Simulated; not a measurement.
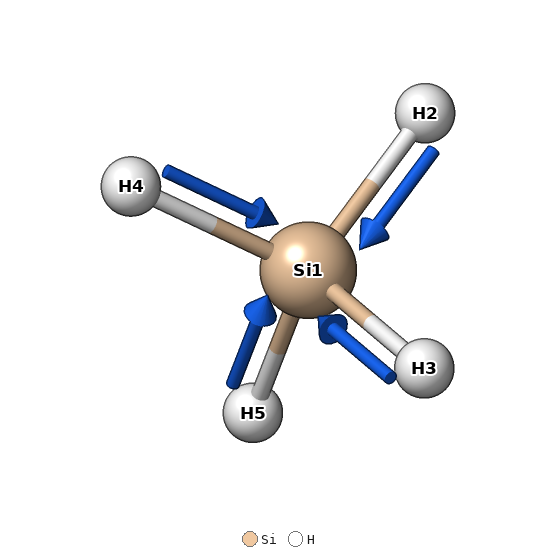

The arrows show one normal mode. Harmonic vibrations computed with RKS PBE0-D4/def2-TZVP at a stationary point of the same level.

Question: Describe the motion.

Answer: Mostly in-phase stretching of 4 Si–H bonds.

Question: Estimate its harmonic wavenumber.

Answer: 2235 cm⁻¹; it is mode 6 of 9 counted from the lowest.

The PBE0-D4/def2-TZVP vibrational analysis behind this (5 atoms in its input) took 4.8 s of wall time on 4 threads of Arm Neoverse V1. The host was shared, and the program was a development build.
